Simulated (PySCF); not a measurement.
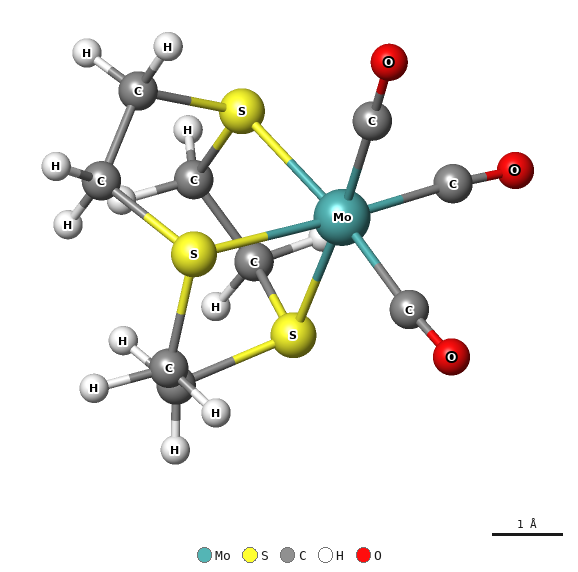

C9H12MoO3S3, before the relaxation. The picture is a ball-and-stick view, seen at a tilt.

The start comes from GFN2-xTB. Its atoms were then displaced at random by about 0.03 Å.

Theory: PBE0-D3(BJ)/def2-SVP geometry optimisation, gas phase (PySCF 2.14.0, density-fitted response routines).

```xyz
28

Mo   -0.9054   -1.0382   -0.9490
S    -0.8736    1.4725   -0.8780
C     0.8006    1.7879   -1.4289
C     2.0141    0.9169   -0.7832
S     1.4731   -0.8960   -0.8919
C     1.7831   -1.3911    0.8499
C     0.9437   -0.7773    1.9131
S    -0.8262   -0.8415    1.4702
C    -1.4038    0.8772    1.8560
C    -0.7724    1.9068    0.9455
H     0.7901    1.6132   -2.4539
H     1.0954    2.8520   -1.1957
H     2.0036    1.1918    0.2452
H     2.8046    1.0312   -1.2946
H     1.6059   -2.5150    0.8158
H     2.8487   -1.1784    1.0928
H     1.1740    0.3087    2.0762
H     1.0024   -1.2956    2.8706
H    -2.4825    0.7972    1.6322
H    -1.2849    1.0956    2.8674
H     0.2342    2.0839    1.1367
H    -1.2810    2.7952    1.0038
C    -0.9741   -0.9288   -2.9564
O    -1.0362   -0.9591   -4.0467
C    -2.8498   -1.0195   -0.9512
O    -4.0657   -0.9620   -0.9690
C    -0.9861   -2.9440   -0.9403
O    -0.9619   -4.0065   -0.9821
```

> Where does the relaxation end?

The energy falls by 2.600 eV in 6 geometry steps. The largest move after the best rigid fit is that of O28, 0.14 Å. By element the largest moves are O 0.14 Å, C 0.12 Å, Mo 0.11 Å, H 0.10 Å, S 0.06 Å. Near-neighbour distances that change, for instance: C4–H14 0.948 → 1.100 Å, C3–C4 1.627 → 1.514 Å, Mo1–S5 2.383 → 2.496 Å, C27–O28 1.064 → 1.158 Å. Among the angles between lasting bonds that change: H13–C4–H14 119.9° → 107.1°, C3–C4–H13 103.8° → 111.2°, C4–C3–H12 103.2° → 110.4°. Cost: 3.6 min on 2 threads of AMD EPYC 9R45 96-Core Processor, on a shared host.

History of the run:

```csv
step,"E − E(0), eV"
0,0.0000
1,-2.4223
2,-2.5792
3,-2.5971
4,-2.5991
5,-2.5995
6,-2.5997
```

Final geometry:

```xyz
28

Mo   -1.0005   -1.0038   -0.9935
S    -0.8656    1.4871   -0.8732
C     0.8582    1.8110   -1.3915
C     1.9057    0.9227   -0.7541
S     1.4884   -0.8709   -0.8531
C     1.8139   -1.3804    0.8726
C     0.9185   -0.7503    1.9184
S    -0.8739   -0.8569    1.4961
C    -1.3930    0.8675    1.8129
C    -0.7602    1.9122    0.9183
H     0.8213    1.6606   -2.4811
H     1.0912    2.8721   -1.2088
H     2.0569    1.1832    0.3039
H     2.8702    1.0651   -1.2637
H     1.6765   -2.4719    0.8392
H     2.8730   -1.1863    1.1064
H     1.1725    0.3086    2.0742
H     1.0593   -1.2630    2.8817
H    -2.4831    0.8286    1.6664
H    -1.2086    1.1058    2.8726
H     0.2988    2.0647    1.1736
H    -1.2704    2.8769    1.0584
C    -1.0323   -1.0152   -2.9553
O    -1.0473   -1.0208   -4.1127
C    -2.9622   -1.0347   -1.0004
O    -4.1199   -1.0460   -1.0029
C    -1.0071   -2.9657   -1.0196
O    -1.0100   -4.1234   -1.0304
```

The end point in the same view:

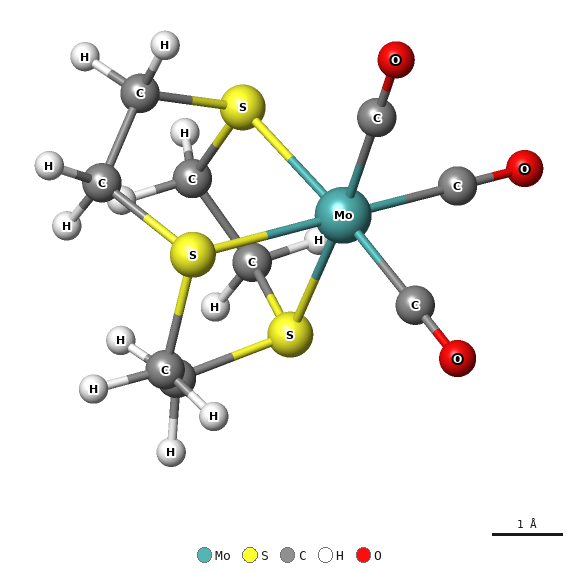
